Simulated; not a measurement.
## Density-of-states calculation of AgCl

AgCl (disordered cell, 10 atoms in the cell), computed with DFT PBE, scalar-relativistic, plane waves, PAW, no spin polarisation.

It belongs to a series of runs on one base structure; here: atoms packed at random at 1.00 times the crystal's volume, relaxed.

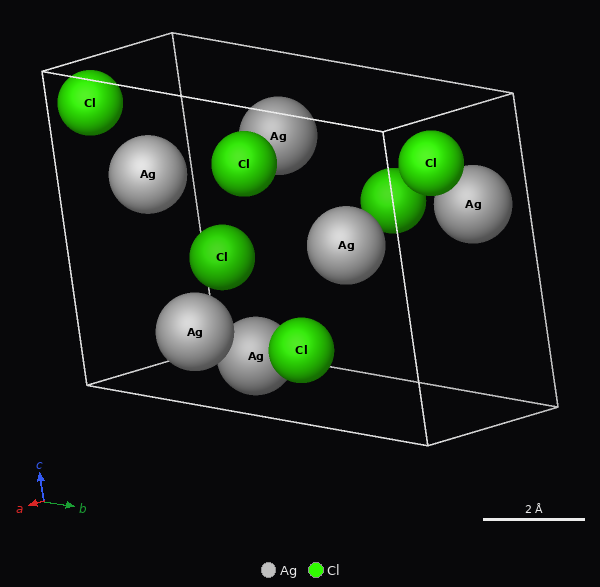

Figure 1. The structure (spheres-only view of the cell of the calculation, seen slightly off an axis). An atom can appear more than once, as a periodic image.

**Results in brief**

- outcome: converged
- electrons treated: 130
- free energy: −43354.3302 eV
- Fermi energy: 5.242 eV
- gap on the k-point mesh: 1.66 eV
- pressure: 0.01 GPa
- largest force (length of the vector): 0.033 eV/Å
- hardware: 2 threads of Arm Neoverse N1, 16 GiB of memory available, shared host
- wall time: 90 s (CPU time 3 min)
- peak memory: 0.82 GiB

**Input**
```yaml
crystal:
  lattice:
    - [6.381341, -0.95733, 0.993214]
    - [-1.023456, 6.804444, -0.788117]
    - [1.117933, -0.839011, 6.81828]
  atoms:
    - { symbol: Ag, position: [0.0100084842, 0.2785039673, 0.726620675] }
    - { symbol: Ag, position: [0.3101558546, 0.958476187, 0.6764213778] }
    - { symbol: Ag, position: [0.7057271074, 0.7205069702, 0.548311594] }
    - { symbol: Ag, position: [0.8959101931, 0.3056409959, 0.2166387084] }
    - { symbol: Ag, position: [0.3795911229, 0.267572675, 0.0686473175] }
    - { symbol: Cl, position: [0.0733092129, 0.6233831838, 0.5940542087] }
    - { symbol: Cl, position: [0.4365279433, 0.3386363366, 0.7013790779] }
    - { symbol: Cl, position: [0.7129048588, 0.5434413915, 0.1807291278] }
    - { symbol: Cl, position: [0.0456740901, 0.0726671203, 0.3040809549] }
    - { symbol: Cl, position: [0.6728626987, 0.9982131444, 0.8594463347] }
basis:
  ecutwfc: 420
kpoints:
  mp_grid: { grid: [4, 4, 4] }
hamiltonian:
  xc: pbe
scf:
  occupations: { method: gaussian, width: 0.02 }
  n_extra_bands: 8
output:
  forces: true
  stress: true
  eigenvalues: true
  populations: true
  dos:
    method: { smearing: { sigma: 0.1, scheme: gaussian } }
    projected: true
    de: 0.02
  write_density: true
  write_potential: true
  elf: true
  volumetric_format: npy
```

Launch command:
```bash
dft run input.yaml --threads 2 --pin off --max-ram 4096MiB --backend cpu --events-out ev --progress --plain --runs-dir out
```

**The program's output**
```
scf.n_extra_bands = 8 over 65 filled bands (N_el = 130.0): the run solves 73 bands
Engine: dft, aarch64-unknown-linux-gnu
Pseudopotentials: kind: paw
Pseudopotential: Ag, paw, valence charge 19, recommended cutoff 420 eV (normal), Ag.paw
Pseudopotential: Cl, paw, valence charge 7, recommended cutoff 420 eV (normal), Cl.paw
Functional definition: PBE
  parameter kappa = 0.804
  parameter beta = 0.06672455060314922
  exchange = pbe_x(kappa = kappa, mu = beta*pi^2/3)
  correlation = pbe_c(beta = beta)
Crystal: 10 atoms, lattice volume = 279.301 Å³
Basis set: ecut = 420 eV, 5467 PW (Γ), exchange–correlation on 90×96×96 points (8 copies of the dense FFT grid, shifted against one another)
Bands: 73, of which v1, the nominal top of the filled ones, is band 65 counted from 1 (64 counted from 0)
Symmetry: 1 space group operations
Space group: P1 (ITA 1), of the structure as read, at distance tolerance 6.5e-5 Å
k-points: 36 of 64 (time reversal used)
Non-local potential: Ag, projectors of the file, l = 0: 3, l = 1: 2, l = 2: 2, l = 3: 1
Non-local potential: Cl, projectors of the file, l = 0: 2, l = 1: 2, l = 2: 2
PAW form: soft (Blöchl's): semilocal exchange-correlation on the pseudo side does not see the compensation charge
PAW one-centre angular grid: Ag, 590 points (default); XC on 64 Gauss nodes
PAW one-centre angular grid: Cl, 110 points (default); XC on 64 Gauss nodes
Initial density: superposition of atomic densities (neutral atoms: chi_scale 0, normalization atom), corrected by the library's trained network
Initial wavefunctions: pseudopotential atomic-orbital guess
Functional: x = pbe(κ = 0.804, μ = 0.2195149727645171), c = pbe(β = 0.06672455060314922)
SCF iter   1: F=—  HF=-43354.330792 eV  |F-HF|=—  |Δ(HF+E_count)|=         —  Δρ=1.25e-3  dr2=6.93e-3  ethr=1.77e-3  ⟨swp⟩=7.1  Hψ=10418  notcnv=0  defer=2
preconditioner: auto → Resta (q_TF=auto, 2.402 Å⁻¹)  ε∞=7.3  [insulator: Δε(μ)=1.656 eV  Ē_g=8.394 eV  σ=0.020 eV  W_gap=1.00  n_scr=60 (ndim 8)  ℏωp=21.1 eV  f_vac=0.211  D(μ)=0.00/eV (n_scr^D=0)  ε∞_Penn≈7.3]
SCF iter   2: F=—  HF=-43354.330242 eV  |F-HF|=—  |Δ(HF+E_count)|=   5.50e-4  Δρ=6.31e-4  dr2=1.83e-3  ethr=5.33e-6  ⟨swp⟩=2.0  Hψ=4935  notcnv=0  defer=90
SCF iter   3: F=—  HF=-43354.330041 eV  |F-HF|=—  |Δ(HF+E_count)|=   2.01e-4  Δρ=1.78e-4  dr2=1.81e-4  ethr=1.41e-6  ⟨swp⟩=2.0  Hψ=4101  notcnv=0  defer=90
SCF iter   4: F=—  HF=-43354.330019 eV  |F-HF|=—  |Δ(HF+E_count)|=   2.22e-5  Δρ=8.57e-5  dr2=3.23e-5  ethr=1.39e-7  ⟨swp⟩=2.0  Hψ=3874  notcnv=0  defer=90
SCF iter   5: F=—  HF=-43354.330220 eV  |F-HF|=—  |Δ(HF+E_count)|=   2.01e-4  Δρ=3.12e-5  dr2=4.65e-6  ethr=2.49e-8  ⟨swp⟩=2.0  Hψ=4698  notcnv=0  defer=90
SCF iter   6: F=—  HF=-43354.330221 eV  |F-HF|=—  |Δ(HF+E_count)|=   1.59e-6  Δρ=1.14e-5  dr2=7.78e-7  ethr=3.58e-9  ⟨swp⟩=2.0  Hψ=4009  notcnv=0  defer=90
SCF iter   7: F=—  HF=-43354.330222 eV  |F-HF|=—  |Δ(HF+E_count)|=   4.27e-7  Δρ=6.75e-6  dr2=1.76e-7  ethr=5.98e-10  ⟨swp⟩=2.0  Hψ=4695  notcnv=0  defer=90
SCF iter   8: F=-43354.330222 eV  HF=-43354.330222 eV  |F-HF|=1.92e-8  |Δ(HF+E_count)|=   4.00e-8  Δρ=4.05e-6  dr2=5.80e-8  ethr=7.69e-11  ⟨swp⟩=13.3  Hψ=18592  notcnv=0
SCF 1 converged in 8 iterations: F = -43354.330222 eV  dr2 = 5.80e-8
  greatest PAW one-centre occupation: 1.000 electrons in one spin orbital (limit 2), on the Ag atom at site 3 (counted from 0), in its partial waves of l = 0
SCF converged after 8 iterations
Free energy (F): -43354.330222 eV
Harris-Foulkes:  -43354.330222 eV  (|F-HF|=1.92e-8)
Internal energy: -43354.330222 eV  (E = F + TS)
E sigma→0 (E₀):  -43354.330222 eV
Fermi energy:    5.242093 eV
--- Per-component energies (eV) ---
  E_band       = -2251.159222
  E_kinetic    = 3440.631201
  E_local      = -20554.568944  (includes V_loc(G=0)·N_el)
  E_nonlocal   = 557.775043
  E_hartree    = 9068.236081
  E_xc         = -1449.244596
  E_vxc        = -1769.708027  (∫ρ·V_xc dr)
  E_paw        = -22819.494435  (= ΣΔE_a)
  E_vpaw       = -2061.777794  (= ΣTr[D̂ρ^β])
  E_aug_tail   = 0.002020  (compensation charges beyond the density's cutoff)
  E_ewald      = -11597.666590
  E_smearing   = -0.000000  (= −TS)
  E_closure    = -0.000000  (closes the sum)
  Σ components = -43354.330222   (vs F -43354.330222, Δ=0.00e0)
--- Forces (eV/Å), atoms counted from 1 ---
  atom   1  Ag     0.02082392     0.01324616     0.00018790
  atom   2  Ag     0.00487802    -0.02277036    -0.00364454
  atom   3  Ag    -0.00097988    -0.00338015    -0.00195726
  atom   4  Ag     0.00028055     0.00328200     0.00136968
  atom   5  Ag    -0.02786250    -0.00874107     0.01459150
  atom   6  Cl     0.00262049    -0.00100376    -0.00104673
  atom   7  Cl    -0.01853888     0.01002791    -0.00236236
  atom   8  Cl     0.00893056     0.00676864     0.01247472
  atom   9  Cl     0.01515589     0.01217882    -0.02060523
  atom  10  Cl    -0.00530646    -0.00958357     0.00097569
  max |Σ_I F_I| component: 2.46e-5 eV/Å
--- Stress (GPa, compression-positive) ---
       -0.011401      -0.051949       0.055853
       -0.051949       0.003180      -0.001661
        0.055853      -0.001661       0.024989
  P = ⅓ Tr σ = 0.0056 GPa (0.056 kbar)
--- Band table (eV; the first three rows and the last of 36) ---
  k-point 0: bands = ["-85.5907", "-85.4940", "-85.2851", "-85.1490", "-85.1397", "-49.1771", "-49.1061", "-49.0608", "-49.0339", "-49.0102", "-48.9666", "-48.8257", "-48.8081", "-48.7967", "-48.7054", "-48.6782", "-48.6672", "-48.6616", "-48.6587", "-48.6528", "-10.1774", "-9.9800", "-9.8373", "-9.7915", "-9.5463", "-0.3075", "-0.1150", "0.0224", "0.4285", "0.5465", "0.6980", "0.8210", "0.8643", "0.9910", "1.0570", "1.2000", "1.2301", "1.3457", "1.4247", "1.6500", "1.8608", "2.0020", "2.1065", "2.1448", "2.2407", "2.2818", "2.3420", "2.3818", "2.4125", "2.4432", "2.5614", "2.6551", "2.7115", "2.8259", "2.9212", "2.9784", "3.0804", "3.1780", "3.3049", "3.4736", "3.6123", "3.6928", "3.8014", "4.0066", "4.2970", "6.0716", "8.4808", "8.7400", "9.1965", "9.6121", "9.8950", "10.4328", "10.6643"]
  k-point 1: bands = ["-85.5907", "-85.4940", "-85.2851", "-85.1490", "-85.1397", "-49.1771", "-49.1061", "-49.0608", "-49.0339", "-49.0102", "-48.9666", "-48.8257", "-48.8081", "-48.7967", "-48.7054", "-48.6782", "-48.6672", "-48.6616", "-48.6587", "-48.6528", "-10.1470", "-10.0030", "-9.8412", "-9.7969", "-9.5461", "-0.2603", "-0.1271", "0.0505", "0.3965", "0.5459", "0.6662", "0.7263", "0.8589", "1.0062", "1.1126", "1.1933", "1.2613", "1.3826", "1.4505", "1.6935", "1.8835", "1.9742", "2.0512", "2.1077", "2.1817", "2.2227", "2.3419", "2.3797", "2.4030", "2.4569", "2.5687", "2.6347", "2.6922", "2.7739", "2.8799", "3.0187", "3.0738", "3.2391", "3.2970", "3.5089", "3.6714", "3.7389", "3.8591", "3.9865", "4.2603", "6.4212", "8.1259", "8.7657", "9.0489", "9.4136", "9.9926", "10.4838", "10.8718"]
  k-point 2: bands = ["-85.5907", "-85.4940", "-85.2851", "-85.1490", "-85.1397", "-49.1771", "-49.1061", "-49.0608", "-49.0339", "-49.0102", "-48.9666", "-48.8257", "-48.8081", "-48.7967", "-48.7054", "-48.6782", "-48.6672", "-48.6616", "-48.6587", "-48.6528", "-10.0906", "-10.0529", "-9.8454", "-9.8014", "-9.5459", "-0.2281", "-0.1234", "0.1100", "0.3772", "0.4952", "0.6121", "0.6799", "0.8594", "1.0145", "1.1141", "1.2290", "1.3078", "1.3951", "1.4614", "1.7493", "1.8656", "1.9342", "2.0332", "2.0757", "2.1501", "2.2105", "2.2602", "2.3860", "2.4139", "2.4963", "2.5277", "2.5689", "2.7190", "2.7841", "2.9291", "3.0228", "3.1191", "3.1370", "3.2912", "3.5900", "3.7065", "3.7646", "3.9075", "3.9879", "4.2200", "7.0341", "7.5290", "8.6504", "9.1358", "9.2828", "10.1692", "10.2227", "10.8951"]
  k-point 35: bands = ["-85.5907", "-85.4940", "-85.2851", "-85.1490", "-85.1397", "-49.1771", "-49.1061", "-49.0608", "-49.0339", "-49.0102", "-48.9666", "-48.8257", "-48.8081", "-48.7967", "-48.7054", "-48.6782", "-48.6672", "-48.6616", "-48.6587", "-48.6528", "-10.0387", "-10.0117", "-9.9114", "-9.8032", "-9.5692", "-0.2799", "-0.1679", "-0.0994", "0.3680", "0.4929", "0.5378", "0.7001", "0.9052", "0.9746", "1.1195", "1.2719", "1.3764", "1.3886", "1.5222", "1.7287", "1.8755", "1.8938", "1.9943", "2.1505", "2.1649", "2.2341", "2.2752", "2.3452", "2.3865", "2.4696", "2.5087", "2.6278", "2.7117", "2.7889", "2.8370", "3.0231", "3.0805", "3.2829", "3.4108", "3.6403", "3.7042", "3.8251", "3.9765", "4.0657", "4.3058", "7.6365", "7.6692", "8.4969", "9.1538", "9.4330", "10.0671", "10.6118", "10.7301"]
--- Löwdin populations: 10 sites ---
  site symbol       q [e]
     0     Ag     18.4259
     1     Ag     18.4534
     2     Ag     18.4177
     3     Ag     18.4673
     4     Ag     18.4223
     5     Cl      7.5090
     6     Cl      7.4697
     7     Cl      7.4352
     8     Cl      7.4589
     9     Cl      7.4807
  spilling = 0.003538 (of n_electrons = 130.000000)
```

**File populations.tsv**
```
# site	symbol	l	j	q
# orbitals = lowdin
# n_electrons = 130.000000
# spilling = 0.003538
0	Ag	0_4S	-	1.997875
0	Ag	0_5S	-	0.496764
0	Ag	1_4P	-	5.999143
0	Ag	2_4D	-	9.932153
1	Ag	0_4S	-	1.997322
1	Ag	0_5S	-	0.563893
1	Ag	1_4P	-	5.998846
1	Ag	2_4D	-	9.893319
2	Ag	0_4S	-	1.998065
2	Ag	0_5S	-	0.501796
2	Ag	1_4P	-	5.999210
2	Ag	2_4D	-	9.918638
3	Ag	0_4S	-	1.997115
3	Ag	0_5S	-	0.601238
3	Ag	1_4P	-	5.999017
3	Ag	2_4D	-	9.869942
4	Ag	0_4S	-	1.997411
4	Ag	0_5S	-	0.501599
4	Ag	1_4P	-	5.998999
4	Ag	2_4D	-	9.924317
5	Cl	0_3S	-	1.928696
5	Cl	1_3P	-	5.580350
6	Cl	0_3S	-	1.930243
6	Cl	1_3P	-	5.539438
7	Cl	0_3S	-	1.920730
7	Cl	1_3P	-	5.514420
8	Cl	0_3S	-	1.928158
8	Cl	1_3P	-	5.530763
9	Cl	0_3S	-	1.933331
9	Cl	1_3P	-	5.547329
```

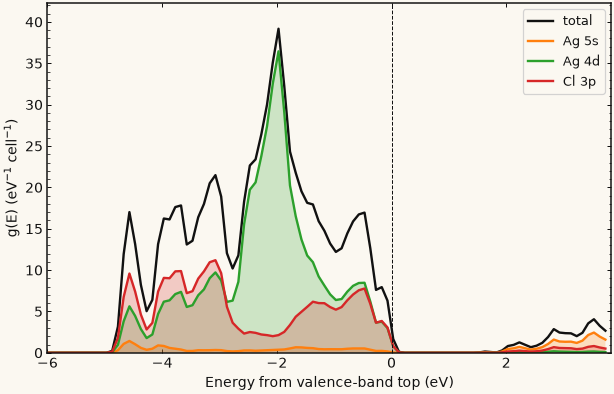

Figure 2. Density of states (projected on Löwdin-orthogonalised atomic shells), with energies from the valence-band top. There is a gap of 1.66 eV on the k-point mesh.

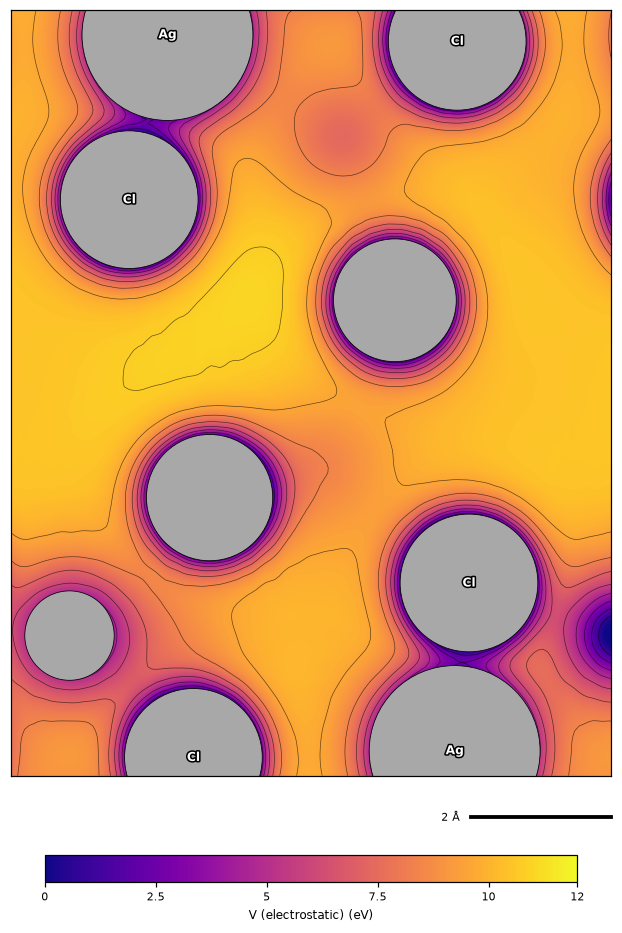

Figure 3. Electrostatic potential energy of an electron on the (111) plane of the calculation cell. Grey discs, where drawn, cover atomic cores. Outside the cores the potential energy rises away from the atoms and is highest about 2.1 Å from the nearest atoms; outside the discs it spans about 11 eV, and its zero is arbitrary. In a PAW calculation such maps are meaningful between the atoms, not at the nuclei.
